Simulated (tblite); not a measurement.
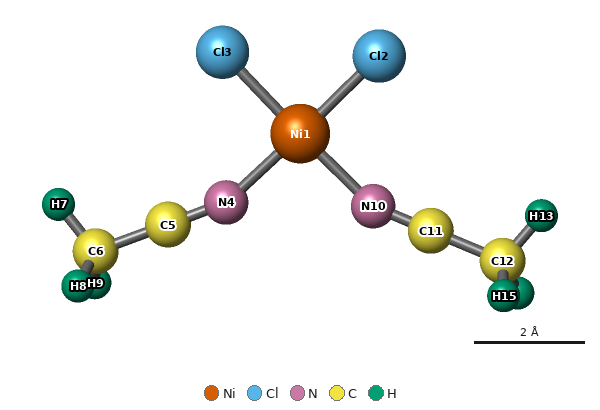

**Figure 1.** The structure as given in the input (ball-and-stick view, seen at a tilt; atoms are numbered from 1 in the order of the input). Sticks mark near contacts. Bond lengths as drawn: Cl–Ni 2.05 Å, C–C 1.43 Å, C–H 1.09 Å, C–N 1.15 Å and N–Ni 1.87 Å.

Single-point calculation of C4H6Cl2N2Ni

- system: C4H6Cl2N2Ni (cis-NiCl2(NCMe)2)
- method: IPEA1-xTB, R-SCC, ddCPCM solvent (tblite 0.8.0)

The geometry comes from this level: GFN2-xTB.

**Input (run.py)**
```python
import json
import numpy as np
from tblite.interface import Calculator
from tblite.interface import symbols_to_numbers

symbols = list(map(str, np.loadtxt("geom.xyz", skiprows=2, usecols=0, dtype=str, ndmin=1)))
numbers = np.array(symbols_to_numbers(symbols))
positions = np.loadtxt("geom.xyz", skiprows=2, usecols=(1, 2, 3), ndmin=2) / 0.5291772

tb = Calculator("IPEA1-xTB", numbers, positions, charge=0, uhf=0)
tb.add("ddX-solvation", 1.5, "cpcm")
result = tb.singlepoint()

print(f"Total energy: {result.get('energy') * 27.211386:.8f} eV")
eps = np.atleast_2d(result.get("orbital-energies")) * 27.211386
occ = np.atleast_2d(result.get("orbital-occupations"))
filled = occ.sum(axis=0) if eps.shape[0] == 1 else occ[0]
homo = np.nonzero(filled > 0.5)[0].max()
print("  MO   occupation   energy/eV")
for i in range(max(0, homo - 4), min(eps.shape[1], homo + 5)):
    print(f"{i + 1:4d} {filled[i]:10.4f} {eps[0, i]:12.4f}")
mu = result.get("dipole") * 2.541746
print(f"Dipole moment: {np.linalg.norm(mu):.4f} D, components " + " ".join(f"{c:.4f}" for c in mu))
q = result.get("charges")
print("Charges:", " ".join(f"{s}{i + 1}={c:+.4f}" for i, (s, c) in enumerate(zip(symbols, q))))
out = {k: np.asarray(result.get(k)).tolist() for k in ("energy", "gradient", "charges", "dipole", "orbital-energies", "orbital-occupations")}
out.update(symbols=symbols, positions=(positions * 0.529177210903).tolist())
json.dump(out, open("results.json", "w"))
```

**File geom.xyz**
```
15
cis-NiCl2(NCMe)2
Ni     1.002460     1.047150     0.022130
Cl     3.048970     1.095740     0.047460
Cl     0.967570     3.094180     0.075780
N     -0.866190     1.052640     0.001690
C     -1.930910     1.482090     0.004330
C     -3.248980     2.026750     0.006260
H     -3.176920     3.114000    -0.030080
H     -3.771100     1.728840     0.915000
H     -3.798910     1.670030    -0.864230
N      1.083480    -0.823460    -0.021650
C      1.561240    -1.867440    -0.027030
C      2.163280    -3.160180    -0.032010
H      3.245880    -3.040380    -0.079130
H      1.822730    -3.725970    -0.898510
H      1.897410    -3.694000     0.880020
```

Run on 1 thread of Arm Neoverse V2, 24 GiB of memory available, shared host.

Launch command:
```bash
python run.py
```

**Output**
```
------------------------------------------------------------
  cycle        total energy    energy error   density error
------------------------------------------------------------
      1     -32.52074554242  -3.2991242E+01   5.9357998E-01
      2     -32.28707770917   2.3366783E-01   4.9240282E-01
      3     -32.72245075250  -4.3537304E-01   3.1861333E-01
      4     -33.13940237681  -4.1695162E-01   4.5796025E-02
      5     -33.14841235570  -9.0099789E-03   6.3291245E-03
      6     -33.14873876277  -3.2640707E-04   2.0200218E-03
      7     -33.14874865899  -9.8962190E-06   9.2963779E-04
      8     -33.14875184112  -3.1821288E-06   2.1019171E-04
      9     -33.14875206380  -2.2268029E-07   1.1643808E-04
     10     -33.14875214550  -8.1702865E-08   1.5135884E-05
------------------------------------------------------------

 total:                                   0.180 sec
Total energy: -902.02349005 eV
  MO   occupation   energy/eV
  24     2.0000     -12.2378
  25     2.0000     -10.9472
  26     2.0000     -10.8733
  27     2.0000     -10.8123
  28     2.0000     -10.6781
  29     0.0000      -7.7580
  30     0.0000      -7.3084
  31     0.0000      -6.8889
  32     0.0000      -6.6928
Dipole moment: 14.7656 D, components -10.2061 -10.6664 -0.2941
Charges: Ni1=+0.3560 Cl2=-0.4474 Cl3=-0.4472 N4=-0.1413 C5=+0.1592 C6=-0.0251 H7=+0.0963 H8=+0.0902 H9=+0.0897 N10=-0.1414 C11=+0.1596 C12=-0.0251 H13=+0.0965 H14=+0.0898 H15=+0.0903
```

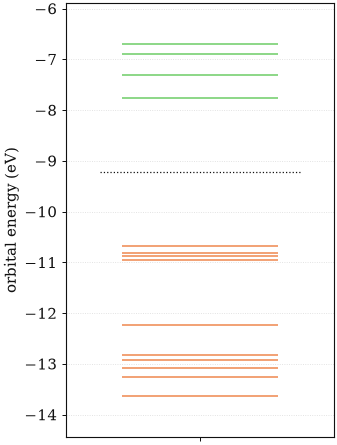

**Figure 2.** Orbital energies near the frontier; the dotted line parts filled from empty levels, and levels within 0.02 eV of each other stand side by side. Highest filled −10.68 eV, lowest empty −7.76 eV, 2.92 eV apart.

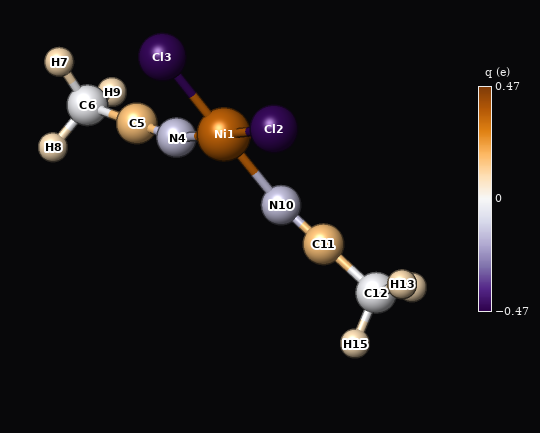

**Figure 3.** Mulliken charges, as the colour of each atom (ball-and-stick view, seen at a tilt; atoms are numbered from 1 in the order of the input). By element: Ni +0.36, Cl −0.45, N −0.14, C −0.03 to +0.16 and H +0.09 to +0.10 e.

**Key numbers**

| quantity | value |
| --- | --- |
| outcome | converged |
| total energy | −33.148752 hartree |
| basis functions | 69 |
| largest force | 1.755 eV/Å |
| HOMO | −10.68 eV |
| LUMO | −7.76 eV |
| dipole moment | 14.77 D |
| peak memory | 0.07 GiB |

**Notes**

Settings chosen away from the usual ones: epsilon.

Time and hardware: the tblite run behind this (15 atoms in its input) took 0.3 s of wall time on one thread of Arm Neoverse V2. The machine was shared with other jobs.
